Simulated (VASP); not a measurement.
**Al: a series in a change of volume**

Wanted: the elastic response of Al to a change of volume, with a fit that predicts a row left out.

Calculated with VASP 6.6.1; PBEsol; plane waves and PAW (Al), in the first sound run; inputs show where later runs differ.

### Step 1. The structure

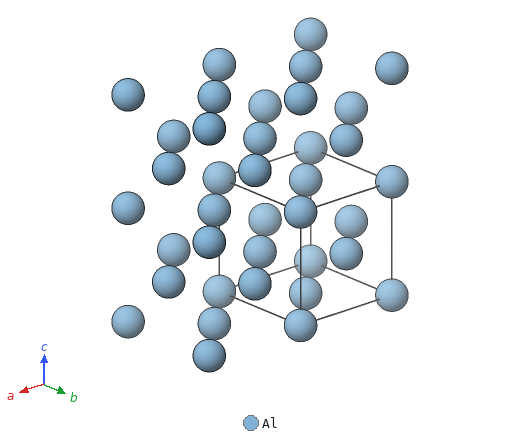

The cell as given, from a free direction (aluminium light blue). 2×1×2 cells are drawn. This picture shows the conventional cell, with its axes. Some periodic images of atoms are drawn too.

Structure file:

```cif
data_structure
_symmetry_space_group_name_H-M 'Fm-3m'
_symmetry_Int_Tables_number 225
_cell_length_a 4.0500
_cell_length_b 4.0500
_cell_length_c 4.0500
_cell_angle_alpha 90.000
_cell_angle_beta 90.000
_cell_angle_gamma 90.000
_cell_volume 66.43
loop_
_atom_site_label
_atom_site_type_symbol
_atom_site_symmetry_multiplicity
_atom_site_Wyckoff_symbol
_atom_site_fract_x
_atom_site_fract_y
_atom_site_fract_z
_atom_site_occupancy
Al1 Al 4 a 0.00000 0.00000 0.00000 1
```

### Step 2. Relax the crystal, PBEsol

The series starts from the cell that this level prefers, so that zero strain is near zero stress.

This step took 2 runs in a row; the last is shown.

Level: PBEsol; plane waves and PAW (Al).

Contents of INCAR:

```
SYSTEM = Al
PREC = Accurate
ENCUT = 450
EDIFF = 1E-07
NELM = 120
ISMEAR = 1
SIGMA = 0.15
LREAL = .FALSE.
ALGO = Normal
GGA = PS
NBANDS = 7
LASPH = .TRUE.
LORBIT = 11
LWAVE = .FALSE.
LCHARG = .FALSE.
KPAR = 8
IBRION = 2
NSW = 40
ISIF = 3
EDIFFG = -0.005
POTIM = 0.4
```

Contents of POSCAR:

```
Al
1.0
    0.0000000000      2.0077469265      2.0077469265
    2.0077469265      0.0000000000      2.0077469265
    2.0077469265      2.0077469265      0.0000000000
Al
1
Direct
    0.0000000000      0.0000000000      0.0000000000
```

Contents of KPOINTS:

```
Automatic mesh
0
Gamma
25 25 25
0 0 0
```

PAW data sets: Al (PBE family, release 64).

Started as:

```
$ mpirun -np 8 vasp_std
```

The log of the run:

```text
[banner, memory and clock lines left out]
running    8 mpi-ranks, on    1 nodes
[...]
|                                                                             |
|           W    W    AA    RRRRR   N    N  II  N    N   GGGG   !!!           |
|           W    W   A  A   R    R  NN   N  II  NN   N  G    G  !!!           |
|           W    W  A    A  R    R  N N  N  II  N N  N  G       !!!           |
|           W WW W  AAAAAA  RRRRR   N  N N  II  N  N N  G  GGG   !            |
|           WW  WW  A    A  R   R   N   NN  II  N   NN  G    G                |
|           W    W  A    A  R    R  N    N  II  N    N   GGGG   !!!           |
|                                                                             |
|     For optimal performance we recommend to set                             |
|       NCORE = 2 up to number-of-cores-per-socket                            |
|     NCORE specifies how many cores store one orbital (NPAR=cpu/NCORE).      |
|     This setting can greatly improve the performance of VASP for DFT.       |
[...]
|     You enforced a specific xc type in the INCAR file but a different       |
|     [... a line on the potential file left out ...]
|     I HOPE YOU KNOW WHAT YOU ARE DOING!                                     |
|                                                                             |

 LDA part: xc-table for (Slater+PW92), standard interpolation
 POSCAR, INCAR and KPOINTS ok, starting setup
[...]
entering main loop
       N       E                     dE             d eps       ncg     rms          rms(c)
DAV:   1    -0.280123152143E+01   -0.28012E+01   -0.78726E+02  6601   0.201E+02
DAV:   2    -0.411372034518E+01   -0.13125E+01   -0.12895E+01  8645   0.202E+01
DAV:   3    -0.412133603667E+01   -0.76157E-02   -0.76084E-02  8785   0.168E+00
DAV:   4    -0.412135099401E+01   -0.14957E-04   -0.14957E-04  9751   0.631E-02
[...]
DAV:   9    -0.409249865611E+01    0.70904E-06   -0.33328E-07  8610   0.292E-03    0.800E-04
DAV:  10    -0.409249842951E+01    0.22660E-06   -0.37079E-09  8799   0.412E-04    0.460E-04
DAV:  11    -0.409249842710E+01    0.24178E-08   -0.83677E-11  4452   0.523E-05
   1 F= -.40924984E+01 E0= -.40925286E+01  d E =-.409250E+01
[...]
reached required accuracy - stopping structural energy minimisation
```

The job ended after 8.4 s (8 MPI ranks of AMD EPYC 7R43, shared host; peak memory 0.91 GiB; 62 s of CPU time).

The logs omit lines about the potential files and the build; timing stands in the text.

From OUTCAR (step 2):

```text
  Total       -0.0003737     -0.0003737     -0.0003737     -0.0000000      0.0000000     -0.0000000
  in kB       -0.0369920     -0.0369920     -0.0369920     -0.0000000      0.0000000     -0.0000000
  external PRESSURE =      -0.0369920 kB  Pullay stress =       0.0000000 kB

 POSITION                                       TOTAL-FORCE (eV/Angst)
 -----------------------------------------------------------------------------------
      0.00000      0.00000      0.00000         0.000000      0.000000      0.000000
 -----------------------------------------------------------------------------------
    total drift:                               -0.000000     -0.000000     -0.000000

  FREE ENERGIE OF THE ION-ELECTRON SYSTEM (eV)
  ---------------------------------------------------
  free  energy   TOTEN  =        -4.0924984271 eV

  energy  without entropy=       -4.0925889665  energy(sigma->0) =       -4.09252861

 reached required accuracy - stopping structural energy minimisation

[... 3 further parts left out ...]
[key lines of the parts left out:]
E-fermi :   8.1912
```

Numbers from this step:

* energy(sigma→0) of the program: -4.0925 eV
* stress, compression positive: xx, yy, zz 0.00, 0.00, 0.00 GPa
* volume: 16.187 Å³
* ionic steps: 1

### Step 3. Relax at fixed volume, PBEsol

One member in full: the volume is scaled by 0.96, and the cell is held.

Level: PBEsol; plane waves and PAW (Al).

Changes to INCAR since step 2:

```diff
@@ -15,7 +15,8 @@
 LCHARG = .FALSE.
-KPAR = 8
+KPAR = 2
 IBRION = 2
 NSW = 40
-ISIF = 3
-EDIFFG = -0.005
+ISIF = 2
+EDIFFG = -0.004
 POTIM = 0.4
+MAXMIX = 40
```

Contents of POSCAR:

```
Al
1.0
    0.0000000000      1.9806118849      1.9806118849
    1.9806118849      0.0000000000      1.9806118849
    1.9806118849      1.9806118849      0.0000000000
Al
1
Direct
    0.0000000000      0.0000000000      0.0000000000
```

KPOINTS is that of step 2.

Started as:

```
$ mpirun -np 2 vasp_std
```

The log of the run:

```text
[banner, memory and clock lines left out]
running    2 mpi-ranks, on    1 nodes
[...]
[... a notice as in an earlier step ...]

 LDA part: xc-table for (Slater+PW92), standard interpolation
 POSCAR, INCAR and KPOINTS ok, starting setup
[...]
entering main loop
       N       E                     dE             d eps       ncg     rms          rms(c)
DAV:   1    -0.270581264403E+01   -0.27058E+01   -0.78343E+02  6587   0.201E+02
DAV:   2    -0.410619103461E+01   -0.14004E+01   -0.13212E+01  8645   0.202E+01
DAV:   3    -0.411485208545E+01   -0.86611E-02   -0.86593E-02  8638   0.176E+00
DAV:   4    -0.411487048220E+01   -0.18397E-04   -0.18396E-04  9730   0.672E-02
[...]
DAV:   9    -0.408521972493E+01    0.62826E-06   -0.27320E-07  8568   0.274E-03    0.689E-04
DAV:  10    -0.408521957441E+01    0.15053E-06   -0.24342E-09  8834   0.348E-04    0.506E-04
DAV:  11    -0.408521956223E+01    0.12170E-07   -0.61884E-11  4746   0.465E-05
   1 F= -.40852196E+01 E0= -.40852069E+01  d E =-.408522E+01
[...]
reached required accuracy - stopping structural energy minimisation
```

Elapsed: 19 s, on 2 MPI ranks; peak memory 0.23 GiB; 37 s of CPU time.

OUTCAR, selected parts (step 3):

```text
  Total        0.3593185      0.3593185      0.3593185      0.0000000      0.0000000     -0.0000000
  in kB       37.0477651     37.0477651     37.0477651      0.0000000      0.0000000     -0.0000000
  external PRESSURE =      37.0477651 kB  Pullay stress =       0.0000000 kB

  FREE ENERGIE OF THE ION-ELECTRON SYSTEM (eV)
  ---------------------------------------------------
  free  energy   TOTEN  =        -4.0852195622 eV

  energy  without entropy=       -4.0851815045  energy(sigma->0) =       -4.08520688

[... 3 parts as in an earlier step ...]

[... 2 further parts left out ...]
[key lines of the parts left out:]
E-fermi :   8.6257
```

This run gave:

```
energy(sigma→0) of the program : -4.0852 eV
stress, compression positive   : xx, yy, zz 3.70, 3.70, 3.70 GPa
ionic steps                    : 1
```

### Step 4. The whole series

The other members went through these steps as far as the tables show, with the same cutoff and, step by step, the same mesh; 9 runs are not shown. The session took 0.14 core hours (wall time by ranks) on a shared machine.

```
volume over the relaxed volume  volume (Å³/atom)  pressure (GPa)  energy above the unstrained row (meV/atom)
                         0.940            15.215           5.877                                      17.033
                         0.960            15.539           3.705                                       7.322
                         0.980            15.863           1.751                                       1.781
                         0.990            16.025           0.850                                       0.445
                             1            16.187          -0.004                                       0.000
                         1.010            16.349          -0.812                                       0.401
                         1.020            16.510               ?                                           ?
                         1.040            16.834          -2.982                                       6.231
                         1.060            17.158          -4.234                                      13.557
```

### Step 5. Stress from the known rows

Fitting a cubic to the 8 known rows (u: logarithm of the volume ratio) gives pressure = − 122.4 u³ + 186.4 u² − 83.05 u − 0.003838 in GPa; the residuals are 2.6e-4 GPa r.m.s.

For the withheld row, u = 0.01980, the fit gives -1.576 GPa.

### Step 6. The withheld row

The calculation gives -1.576 GPa, so the prediction is right to the last digit shown.

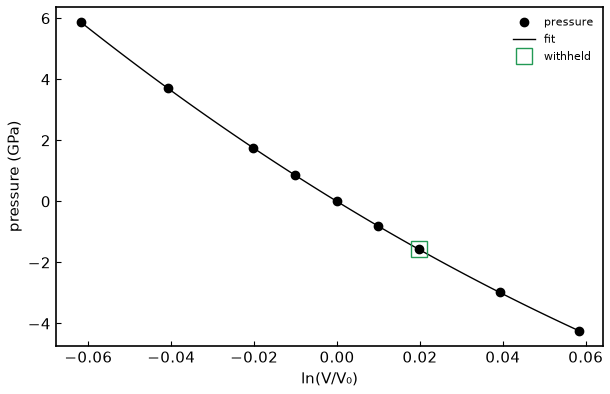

The rows, the fit and the withheld row.

A cubic of the pressure in ln(V/V₀) through all rows has the slope −B at V₀: B = 83 GPa, and its curvature gives B′ = 4.5.

### Step 7. Results

```json
{
 "error of the predicted pressure": "0.000 GPa",
 "bulk modulus": "83 GPa"
}
```

What this shows: These are static values: temperature and zero-point motion are left out. In a metal the slopes also depend on mesh and smearing, which were held through the series.

[Lines on the potential files, build, host, timing and source positions are cut from VASP's logs without a mark.]

[Logs are printed without paths, hosts, clocks, repeated set-up lines and the standing remarks that a program may print on its own settings, such as how far it seeks lower states.]

[Hosts, paths, dates, database ids (printed as entryN), source tags and the programs' standing remarks are cut or masked in the printed files.]

[In band tables of VASP the shares of atoms and orbitals are scaled to a sum of 1 inside the atoms' spheres.]
